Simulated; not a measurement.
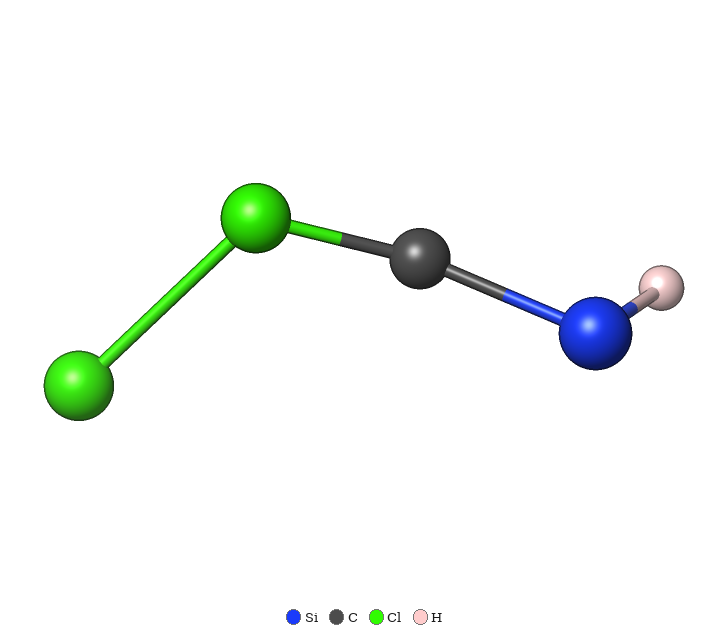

Ball-and-stick drawing of a structure.

State: charge +1, singlet. Computed geometry: PBE-D4/def2-SVP optimisation. No frequency run is at hand to confirm it as a minimum.

> Which formula does it have?

CHCl2Si(+), 5 atoms: 1 carbon, 1 hydrogen, 2 chlorine and 1 silicon.

> Count the bonded pairs by element.

1 C–Si, 1 C–Cl, 1 Cl–Cl, 1 Si–H. Sticks follow a distance rule.

The run behind this (5 atoms in its input) took 20 s (wall time) on 2 threads of Arm Neoverse V2. The host was shared with other jobs. The program was a development build.
